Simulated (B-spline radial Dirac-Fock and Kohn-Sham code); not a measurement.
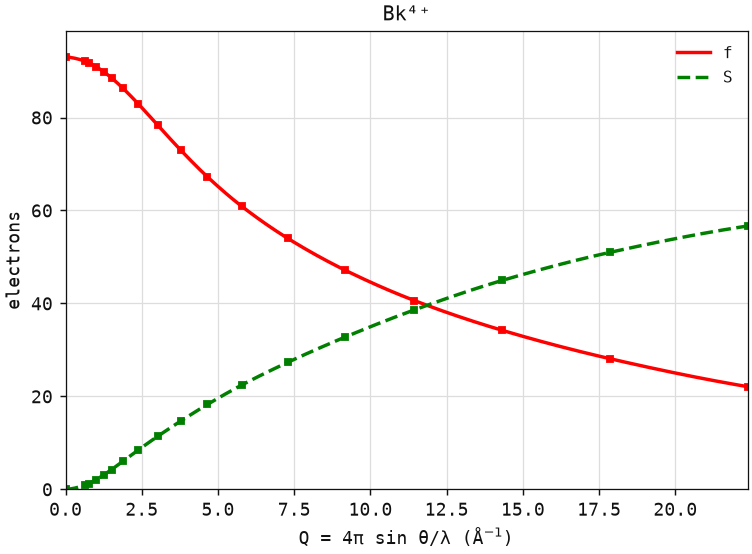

The X-ray form factor f and the incoherent scattering function S against Q. It refers to the ion Bk⁴⁺, configuration [Rn] 5f7. Computed with a radial B-spline solver: the spherical Dirac–Fock density (average of configuration), S by Waller and Hartree.

What is f at Q = 11.4 Å⁻¹?

Answer. 40.6 electrons.

Where do f and S cross?

Answer. Between Q = 11.4 Å⁻¹ and Q = 14.3 Å⁻¹.

Where has f fallen to half its forward value?

Answer. Near Q = 9.39 Å⁻¹.
